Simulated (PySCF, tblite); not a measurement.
# PH (triplet): changes of charge

Aim: compute the changes of charge of PH (triplet) (`[PH]`).

Programs: tblite 0.8.0 and PySCF 2.14.0, with routines of our own; each step states its level. All values are computed. Atoms count from 0.

### Step 1. The starting structure

2 atoms, charge 0, multiplicity 3; geometry from: start built from the parent or by distance geometry.

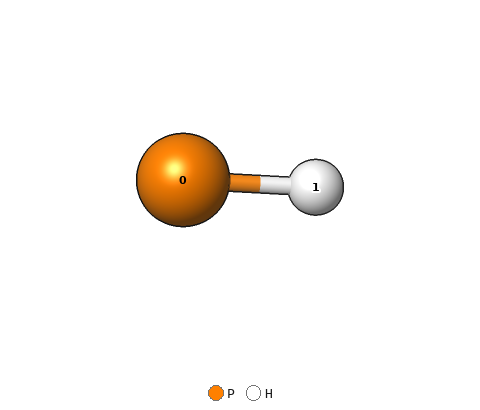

The starting geometry (phosphorus orange, hydrogen white).

### Step 2. Geometry optimisation with GFN2-xTB

The job: settings as JSON, then the geometry in Å.

```
{"job": {"kind": "relax", "xc": "GFN2-xTB", "basis": "xTB"}, "charge": 0, "multiplicity": 3}
P      0.715100    -0.006100    -0.005300
H     -0.709600     0.008700    -0.023000
```

Launch:

```sh
OMP_NUM_THREADS=1 python redox_run.py task.json out
```

One launch serves the whole session: the jobs run in the order shown.

Standard output:

```text
step      E/eV     max force
  0     -79.55548    0.451
  1     -79.55993    0.238
  2     -79.56151    0.022
  3     -79.56153    0.001
```

The steps of the relaxation:

```tsv
step	energy from step 0 (eV)	largest force (eV/Å)
0	0.0000	0.4511
1	-0.0044	0.2380
2	-0.0060	0.0220
3	-0.0061	0.0010
```

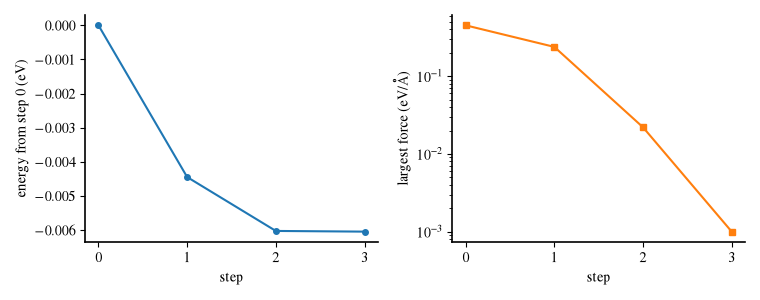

Energy and largest force along the relaxation.

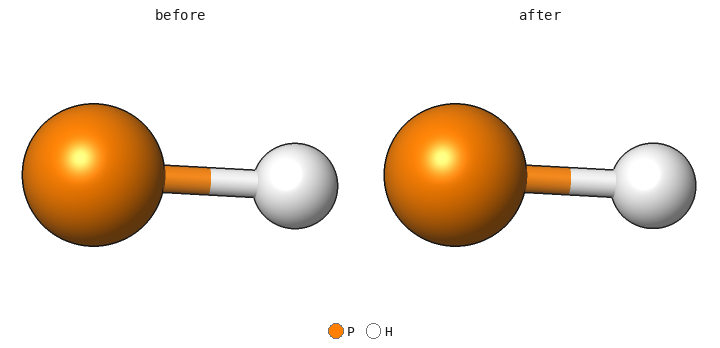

Before and after, at one scale.

The bond:

```tsv
bond	before (Å)	after (Å)	change (Å)
P0–H1	1.425	1.399	-0.026
```

The final coordinates are the input of the step that follows.

### Step 3. Harmonic vibrations with GFN2-xTB

The job: settings as JSON, then the geometry in Å.

```
{"job": {"kind": "ir", "xc": "GFN2-xTB", "basis": "xTB"}, "charge": 0, "multiplicity": 3}
P      0.702121    -0.005983    -0.005444
H     -0.696607     0.008519    -0.022853
```

Standard output:

```text
mode    cm-1     km/mol
  1    2287.0    134.82
ZPE 13.679  H(298)-E 22.356  G(298)-E -36.011 kJ/mol  S 195.76 J/(mol K)
```

Which atoms move in the most intense modes:

```tsv
cm⁻¹	km/mol	atoms
2287	134.8	H1 97 %
```

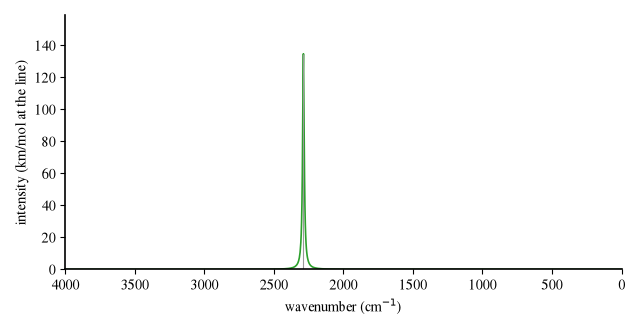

The infrared spectrum from these modes, unscaled. Lines are broadened to a width of 14 cm⁻¹ (Lorentzian).

### Step 4. Optimising the geometry at PBE0-D3(BJ)/ma-def2-SVP

The job: settings as JSON, then the geometry in Å.

```
{"job": {"xc": "PBE0", "basis": "ma-def2-SVP", "d3": "d3bj", "grid": 1, "kind": "geom"}, "charge": 0, "multiplicity": 3}
P      0.702121    -0.005983    -0.005444
H     -0.696607     0.008519    -0.022853
```

Standard output:

```text
step   0  E = -341.63994442  max force = 0.016591
step   1  E = -341.64051046  max force = 0.002706
step   2  E = -341.64052838  max force = 0.000245
step   3  E = -341.64052852  max force = 0.000026
optimisation converged
```

It took 0.92 s on 1 thread of Arm Neoverse V1, shared host.

Along the way:

```tsv
step	energy from step 0 (eV)	largest force component (eV/Å)
0	0.0000	0.8531
1	-0.0154	0.1391
2	-0.0159	0.0126
3	-0.0159	0.0013
```

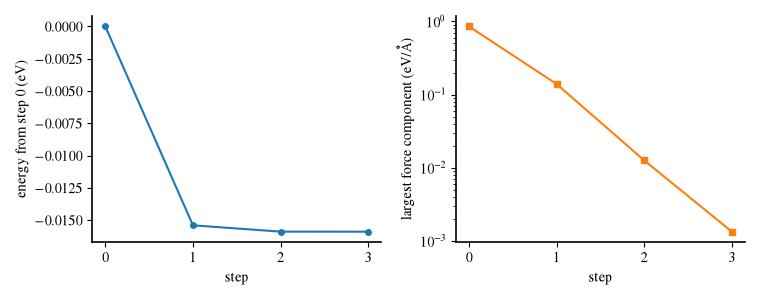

Energy and largest force along the relaxation.

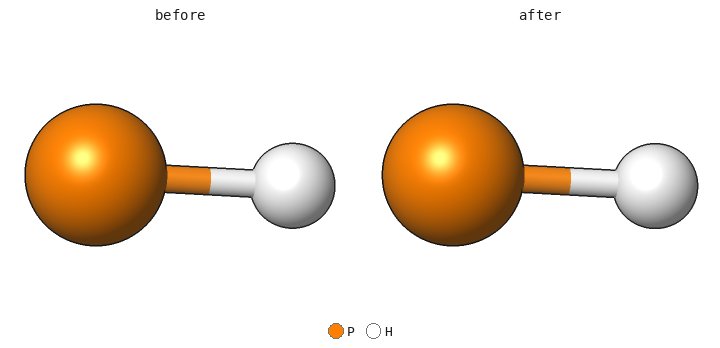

Before and after, at one scale.

The bond:

```tsv
bond	before (Å)	after (Å)	change (Å)
P0–H1	1.399	1.437	+0.038
```

The final coordinates are the input of the step that follows.

```tsv
at the end point	value
point group (found at 0.08 Å tolerance)	Cinfv
rotational constants (GHz, main isotopes)	250.6, 250.6
dipole moment (D)	0.72
⟨S²⟩	2.007
```

### Step 5. Harmonic vibrations (PH (triplet)): PBE0-D3(BJ)/ma-def2-SVP

The job: settings as JSON, then the geometry in Å.

```
{"job": {"xc": "PBE0", "basis": "ma-def2-SVP", "d3": "d3bj", "grid": 2, "kind": "hessian"}, "charge": 0, "multiplicity": 3}
P      0.721180    -0.006355    -0.005032
H     -0.715975     0.008851    -0.023281
```

Standard output:

```text
coarse grid: 2248 points
cycle   1  E = -341.5992647290  dE = -1.670e-01  |g| = 6.198e-02  |ddm| = 9.112e-01
cycle   2  E = -341.6032080594  dE = -3.943e-03  |g| = 2.437e-02  |ddm| = 1.459e-01
cycle   3  E = -341.6036697241  dE = -4.617e-04  |g| = 6.378e-03  |ddm| = 5.562e-02
cycle   4  E = -341.6037196573  dE = -4.993e-05  |g| = 1.109e-03  |ddm| = 1.550e-02
cycle   5  E = -341.6037207713  dE = -1.114e-06  |g| = 4.607e-04  |ddm| = 2.621e-03
final grid: 17304 points
cycle   6  E = -341.6405241355  dE = -4.086e-06  |g| = 1.146e-03  |ddm| = 1.030e-02
cycle   7  E = -341.6405247480  dE = -6.125e-07  |g| = 7.085e-04  |ddm| = 3.616e-03
cycle   8  E = -341.6405251242  dE = -3.762e-07  |g| = 4.293e-05  |ddm| = 1.419e-03
cycle   9  E = -341.6405251261  dE = -1.912e-09  |g| = 1.566e-05  |ddm| = 9.699e-05
cycle  10  E = -341.6405251264  dE = -3.316e-10  |g| = 2.706e-06  |ddm| = 4.109e-05
cycle  11  E = -341.6405251265  dE = -2.052e-11  |g| = 6.051e-07  |ddm| = 1.129e-05
converged SCF energy = -341.6405251265

mode    cm-1
  1    2373.6
ZPE 14.197  H(298)-E 22.874  G(298)-E -35.627 kJ/mol  S 196.21 J/(mol K)
```

It took 1.7 s on 1 thread of Arm Neoverse V1, shared host.

Zero-point energy 14.20 kJ/mol (xTB gave 13.68).

### Step 6. Single point (PH (triplet)): PBE0-D3(BJ)/ma-def2-TZVP

Geometry: PBE0-D3(BJ)/ma-def2-SVP.

The job: settings as JSON, then the geometry in Å.

```
{"job": {"kind": "sp", "xc": "PBE0", "basis": "ma-def2-TZVP", "d3": "d3bj", "grid": 2}, "charge": 0, "multiplicity": 3}
P      0.721180    -0.006355    -0.005032
H     -0.715975     0.008851    -0.023281
```

Standard output:

```text
coarse grid: 2248 points
cycle   1  E = -341.7492001684  dE = -1.616e-01  |g| = 9.044e-02  |ddm| = 7.251e-01
cycle   2  E = -341.7536142994  dE = -4.414e-03  |g| = 4.193e-02  |ddm| = 1.136e-01
cycle   3  E = -341.7541873206  dE = -5.730e-04  |g| = 8.102e-03  |ddm| = 4.350e-02
cycle   4  E = -341.7542633851  dE = -7.606e-05  |g| = 1.532e-03  |ddm| = 1.450e-02
cycle   5  E = -341.7542660172  dE = -2.632e-06  |g| = 8.057e-04  |ddm| = 3.239e-03
final grid: 17304 points
cycle   6  E = -341.7545661355  dE = -6.739e-06  |g| = 2.438e-03  |ddm| = 8.677e-03
cycle   7  E = -341.7545672194  dE = -1.084e-06  |g| = 1.599e-03  |ddm| = 4.076e-03
cycle   8  E = -341.7545681952  dE = -9.758e-07  |g| = 7.755e-05  |ddm| = 1.704e-03
cycle   9  E = -341.7545682009  dE = -5.740e-09  |g| = 3.247e-05  |ddm| = 1.346e-04
converged SCF energy = -341.7545682009
```

Wall time 0.34 s (1 thread of Arm Neoverse V1, shared host).

### Step 7. Single point (PH+ (doublet)): PBE0-D3(BJ)/ma-def2-TZVP

Geometry: PBE0-D3(BJ)/ma-def2-SVP, that of another charge or spin state.

The job: settings as JSON, then the geometry in Å.

```
{"job": {"kind": "sp", "xc": "PBE0", "basis": "ma-def2-TZVP", "d3": "d3bj", "grid": 2}, "charge": 1, "multiplicity": 2}
P      0.721180    -0.006355    -0.005032
H     -0.715975     0.008851    -0.023281
```

Standard output:

```text
coarse grid: 2248 points
cycle   1  E = -341.3386263636  dE =  2.490e-01  |g| = 2.197e-01  |ddm| = 7.321e-01
cycle   2  E = -341.3707425518  dE = -3.212e-02  |g| = 1.289e-01  |ddm| = 5.269e-01
cycle   3  E = -341.3760839828  dE = -5.341e-03  |g| = 1.202e-02  |ddm| = 1.398e-01
cycle   4  E = -341.3761965805  dE = -1.126e-04  |g| = 3.537e-03  |ddm| = 2.218e-02
cycle   5  E = -341.3762072205  dE = -1.064e-05  |g| = 1.125e-03  |ddm| = 4.797e-03
cycle   6  E = -341.3762083326  dE = -1.112e-06  |g| = 2.099e-04  |ddm| = 1.632e-03
final grid: 17304 points
cycle   7  E = -341.3766912677  dE = -4.867e-06  |g| = 1.453e-03  |ddm| = 5.772e-03
cycle   8  E = -341.3766916148  dE = -3.472e-07  |g| = 7.592e-04  |ddm| = 1.788e-03
cycle   9  E = -341.3766917437  dE = -1.288e-07  |g| = 3.781e-05  |ddm| = 5.969e-04
cycle  10  E = -341.3766917449  dE = -1.192e-09  |g| = 1.601e-05  |ddm| = 6.551e-05
converged SCF energy = -341.3766917449
```

It took 0.31 s on 1 thread of Arm Neoverse V1, shared host.

### Step 8. Geometry optimisation with GFN2-xTB

This step treats PH+ (doublet).

The job: settings as JSON, then the geometry in Å.

```
{"job": {"kind": "relax", "xc": "GFN2-xTB", "basis": "xTB"}, "charge": 1, "multiplicity": 2}
P      0.737400    -0.012500    -0.010300
H     -0.726700     0.017500    -0.046300
```

Standard output:

```text
step      E/eV     max force
  0     -66.15767    0.629
  1     -66.16667    0.367
  2     -66.17080    0.049
  3     -66.17086    0.003
```

Relaxation path:

```tsv
step	energy from step 0 (eV)	largest force (eV/Å)
0	0.0000	0.6293
1	-0.0090	0.3672
2	-0.0131	0.0490
3	-0.0132	0.0030
```

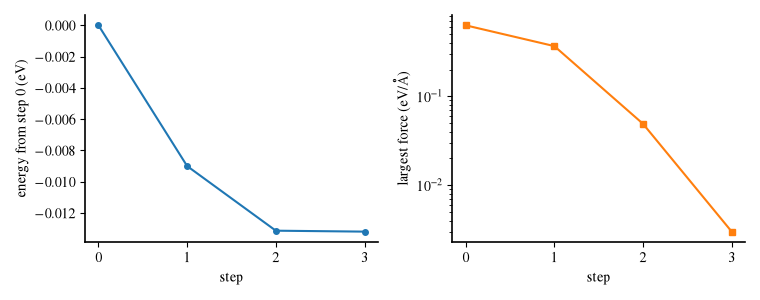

Energy and largest force along the relaxation.

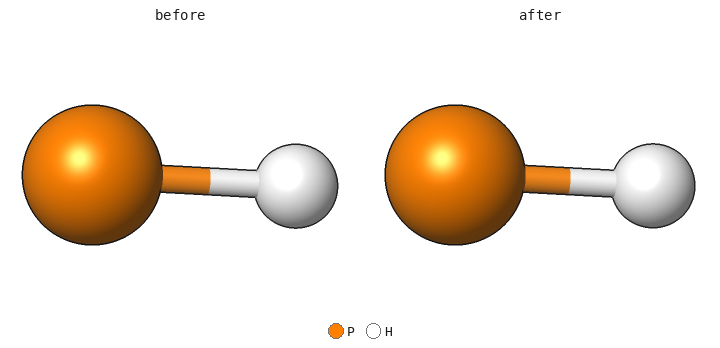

The geometry before (left) and after (right).

The bond:

```tsv
bond	before (Å)	after (Å)	change (Å)
P0–H1	1.465	1.425	-0.040
```

The next job starts from the end point, and lists it.

### Step 9. Infrared spectrum with GFN2-xTB

The job: settings as JSON, then the geometry in Å.

```
{"job": {"kind": "ir", "xc": "GFN2-xTB", "basis": "xTB"}, "charge": 1, "multiplicity": 2}
P      0.717357    -0.012062    -0.010807
H     -0.706638     0.017094    -0.045803
```

Standard output:

```text
mode    cm-1     km/mol
  1    2207.9      0.13
ZPE 13.206  H(298)-E 21.883  G(298)-E -35.570 kJ/mol  S 192.70 J/(mol K)
```

Which atoms move in the most intense modes:

```tsv
cm⁻¹	km/mol	atoms
2208	0.1	H1 97 %
```

### Step 10. Relaxing the molecule at PBE0-D3(BJ)/ma-def2-SVP

This step treats PH+ (doublet).

The job: settings as JSON, then the geometry in Å.

```
{"job": {"xc": "PBE0", "basis": "ma-def2-SVP", "d3": "d3bj", "grid": 1, "kind": "geom"}, "charge": 1, "multiplicity": 2}
P      0.717357    -0.012062    -0.010807
H     -0.706638     0.017094    -0.045803
```

Standard output:

```text
step   0  E = -341.26107544  max force = 0.007599
step   1  E = -341.26120074  max force = 0.001494
step   2  E = -341.26120620  max force = 0.000065
optimisation converged
```

Wall time 0.56 s (1 thread of Arm Neoverse V1, shared host).

The steps of the relaxation:

```tsv
step	energy from step 0 (eV)	largest force component (eV/Å)
0	0.0000	0.3908
1	-0.0034	0.0768
2	-0.0036	0.0033
```

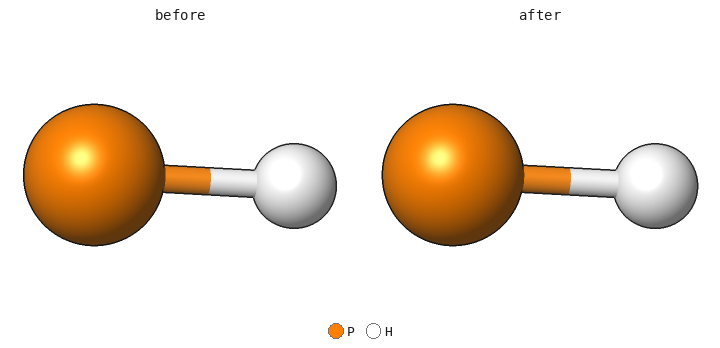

The geometry before (left) and after (right).

The bond:

```tsv
bond	before (Å)	after (Å)	change (Å)
P0–H1	1.425	1.443	+0.019
```

The final coordinates are the input of the step that follows.

```tsv
at the end point	value
point group (found at 0.08 Å tolerance)	Cinfv
rotational constants (GHz, main isotopes)	248.5, 248.5
⟨S²⟩	0.755
```

### Step 11. Harmonic vibrations (PH+ (doublet)): PBE0-D3(BJ)/ma-def2-SVP

The job: settings as JSON, then the geometry in Å.

```
{"job": {"xc": "PBE0", "basis": "ma-def2-SVP", "d3": "d3bj", "grid": 2, "kind": "hessian"}, "charge": 1, "multiplicity": 2}
P      0.726735    -0.012624    -0.010176
H     -0.715889     0.017598    -0.046461
```

Standard output:

```text
coarse grid: 2248 points
cycle   1  E = -341.1871206194  dE =  2.430e-01  |g| = 1.944e-01  |ddm| = 9.205e-01
cycle   2  E = -341.2195328425  dE = -3.241e-02  |g| = 8.364e-02  |ddm| = 6.150e-01
cycle   3  E = -341.2240243285  dE = -4.491e-03  |g| = 9.534e-03  |ddm| = 1.842e-01
cycle   4  E = -341.2241095303  dE = -8.520e-05  |g| = 3.518e-03  |ddm| = 2.030e-02
cycle   5  E = -341.2241220792  dE = -1.255e-05  |g| = 5.725e-04  |ddm| = 6.601e-03
cycle   6  E = -341.2241224537  dE = -3.745e-07  |g| = 5.838e-05  |ddm| = 1.239e-03
final grid: 17304 points
cycle   7  E = -341.2612029474  dE = -2.881e-06  |g| = 6.272e-04  |ddm| = 7.531e-03
cycle   8  E = -341.2612031536  dE = -2.063e-07  |g| = 3.006e-04  |ddm| = 1.781e-03
cycle   9  E = -341.2612032183  dE = -6.470e-08  |g| = 2.930e-05  |ddm| = 5.992e-04
cycle  10  E = -341.2612032194  dE = -1.016e-09  |g| = 9.861e-06  |ddm| = 6.129e-05
cycle  11  E = -341.2612032195  dE = -1.851e-10  |g| = 2.434e-06  |ddm| = 2.820e-05
cycle  12  E = -341.2612032196  dE = -1.734e-11  |g| = 3.969e-07  |ddm| = 1.033e-05
converged SCF energy = -341.2612032196

mode    cm-1
  1    2372.6
ZPE 14.191  H(298)-E 22.868  G(298)-E -34.649 kJ/mol  S 192.91 J/(mol K)
```

Run time: 1.7 s. Hardware: 1 thread of Arm Neoverse V1, shared host.

Zero-point energy 14.19 kJ/mol (xTB gave 13.21).

### Step 12. Single point (PH (triplet)): PBE0-D3(BJ)/ma-def2-TZVP

Geometry: PBE0-D3(BJ)/ma-def2-SVP, that of another charge or spin state.

The job: settings as JSON, then the geometry in Å.

```
{"job": {"kind": "sp", "xc": "PBE0", "basis": "ma-def2-TZVP", "d3": "d3bj", "grid": 2}, "charge": 0, "multiplicity": 3}
P      0.726735    -0.012624    -0.010176
H     -0.715889     0.017598    -0.046461
```

Standard output:

```text
coarse grid: 2248 points
cycle   1  E = -341.7491178822  dE = -1.636e-01  |g| = 9.061e-02  |ddm| = 7.242e-01
cycle   2  E = -341.7535454897  dE = -4.428e-03  |g| = 4.212e-02  |ddm| = 1.140e-01
cycle   3  E = -341.7541234540  dE = -5.780e-04  |g| = 8.101e-03  |ddm| = 4.369e-02
cycle   4  E = -341.7541996587  dE = -7.620e-05  |g| = 1.549e-03  |ddm| = 1.453e-02
cycle   5  E = -341.7542023075  dE = -2.649e-06  |g| = 8.162e-04  |ddm| = 3.250e-03
final grid: 17304 points
cycle   6  E = -341.7545117316  dE = -6.755e-06  |g| = 2.449e-03  |ddm| = 8.681e-03
cycle   7  E = -341.7545128277  dE = -1.096e-06  |g| = 1.616e-03  |ddm| = 4.123e-03
cycle   8  E = -341.7545138385  dE = -1.011e-06  |g| = 7.857e-05  |ddm| = 1.728e-03
cycle   9  E = -341.7545138443  dE = -5.844e-09  |g| = 3.254e-05  |ddm| = 1.349e-04
converged SCF energy = -341.7545138443
```

Run time: 0.31 s. Hardware: 1 thread of Arm Neoverse V1, shared host.

### Step 13. Single point (PH+ (doublet)): PBE0-D3(BJ)/ma-def2-TZVP

Geometry: PBE0-D3(BJ)/ma-def2-SVP.

The job: settings as JSON, then the geometry in Å.

```
{"job": {"kind": "sp", "xc": "PBE0", "basis": "ma-def2-TZVP", "d3": "d3bj", "grid": 2}, "charge": 1, "multiplicity": 2}
P      0.726735    -0.012624    -0.010176
H     -0.715889     0.017598    -0.046461
```

Standard output:

```text
coarse grid: 2248 points
cycle   1  E = -341.3384617469  dE =  2.470e-01  |g| = 2.200e-01  |ddm| = 7.313e-01
cycle   2  E = -341.3706234763  dE = -3.216e-02  |g| = 1.294e-01  |ddm| = 5.278e-01
cycle   3  E = -341.3760447042  dE = -5.421e-03  |g| = 1.207e-02  |ddm| = 1.404e-01
cycle   4  E = -341.3761581954  dE = -1.135e-04  |g| = 3.585e-03  |ddm| = 2.220e-02
cycle   5  E = -341.3761690636  dE = -1.087e-05  |g| = 1.141e-03  |ddm| = 4.852e-03
cycle   6  E = -341.3761702106  dE = -1.147e-06  |g| = 2.093e-04  |ddm| = 1.654e-03
final grid: 17304 points
cycle   7  E = -341.3766655290  dE = -4.902e-06  |g| = 1.455e-03  |ddm| = 5.755e-03
cycle   8  E = -341.3766658811  dE = -3.521e-07  |g| = 7.643e-04  |ddm| = 1.809e-03
cycle   9  E = -341.3766660140  dE = -1.330e-07  |g| = 3.850e-05  |ddm| = 6.060e-04
cycle  10  E = -341.3766660153  dE = -1.223e-09  |g| = 1.622e-05  |ddm| = 6.595e-05
converged SCF energy = -341.3766660153
```

It took 0.32 s on 1 thread of Arm Neoverse V1, shared host.

### Step 14. Single point (PH+ (quartet)): PBE0-D3(BJ)/ma-def2-TZVP

Geometry: PBE0-D3(BJ)/ma-def2-SVP, that of another charge or spin state.

The job: settings as JSON, then the geometry in Å.

```
{"job": {"kind": "sp", "xc": "PBE0", "basis": "ma-def2-TZVP", "d3": "d3bj", "grid": 2}, "charge": 1, "multiplicity": 4}
P      0.721180    -0.006355    -0.005032
H     -0.715975     0.008851    -0.023281
```

Standard output:

```text
coarse grid: 2248 points
cycle   1  E = -341.2727126421  dE =  3.149e-01  |g| = 2.222e-01  |ddm| = 7.909e-01
cycle   2  E = -341.3153327846  dE = -4.262e-02  |g| = 1.143e-01  |ddm| = 4.957e-01
cycle   3  E = -341.3190210420  dE = -3.688e-03  |g| = 1.350e-02  |ddm| = 1.200e-01
cycle   4  E = -341.3192123075  dE = -1.913e-04  |g| = 3.939e-03  |ddm| = 2.330e-02
cycle   5  E = -341.3192497660  dE = -3.746e-05  |g| = 2.673e-03  |ddm| = 1.089e-02
cycle   6  E = -341.3192586892  dE = -8.923e-06  |g| = 6.685e-04  |ddm| = 3.787e-03
final grid: 17304 points
cycle   7  E = -341.3198387299  dE = -9.113e-06  |g| = 2.097e-03  |ddm| = 8.709e-03
cycle   8  E = -341.3198397181  dE = -9.883e-07  |g| = 1.080e-03  |ddm| = 2.644e-03
cycle   9  E = -341.3198400141  dE = -2.959e-07  |g| = 1.346e-04  |ddm| = 8.014e-04
cycle  10  E = -341.3198400596  dE = -4.551e-08  |g| = 1.017e-04  |ddm| = 4.199e-04
cycle  11  E = -341.3198400745  dE = -1.489e-08  |g| = 1.152e-05  |ddm| = 2.104e-04
cycle  12  E = -341.3198400749  dE = -4.637e-10  |g| = 1.882e-06  |ddm| = 5.340e-05
converged SCF energy = -341.3198400749
```

Run time: 0.39 s. Hardware: 1 thread of Arm Neoverse V1, shared host.

### Step 15. Single point (PH− (doublet)): PBE0-D3(BJ)/ma-def2-TZVP

Geometry: PBE0-D3(BJ)/ma-def2-SVP, that of another charge or spin state.

The job: settings as JSON, then the geometry in Å.

```
{"job": {"kind": "sp", "xc": "PBE0", "basis": "ma-def2-TZVP", "d3": "d3bj", "grid": 2}, "charge": -1, "multiplicity": 2}
P      0.721180    -0.006355    -0.005032
H     -0.715975     0.008851    -0.023281
```

Standard output:

```text
coarse grid: 2248 points
cycle   1  E = -341.7481293380  dE = -1.605e-01  |g| = 1.801e-01  |ddm| = 7.180e-01
cycle   2  E = -341.7411826240  dE =  6.947e-03  |g| = 2.380e-01  |ddm| = 7.747e-01
cycle   3  E = -341.7900628985  dE = -4.888e-02  |g| = 1.716e-02  |ddm| = 3.873e-01
cycle   4  E = -341.7901899263  dE = -1.270e-04  |g| = 3.364e-03  |ddm| = 1.675e-02
cycle   5  E = -341.7902068250  dE = -1.690e-05  |g| = 1.185e-03  |ddm| = 8.282e-03
cycle   6  E = -341.7902084311  dE = -1.606e-06  |g| = 5.454e-04  |ddm| = 2.337e-03
final grid: 17304 points
cycle   7  E = -341.7901972047  dE = -3.452e-06  |g| = 2.203e-03  |ddm| = 7.185e-03
cycle   8  E = -341.7901968074  dE =  3.973e-07  |g| = 2.178e-03  |ddm| = 5.196e-03
cycle   9  E = -341.7901995859  dE = -2.778e-06  |g| = 1.209e-04  |ddm| = 2.997e-03
cycle  10  E = -341.7901996050  dE = -1.914e-08  |g| = 4.086e-05  |ddm| = 2.818e-04
cycle  11  E = -341.7901996091  dE = -4.056e-09  |g| = 1.597e-05  |ddm| = 1.454e-04
converged SCF energy = -341.7901996091
```

It took 0.35 s on 1 thread of Arm Neoverse V1, shared host.

(Part 1 of 4 ends here.)
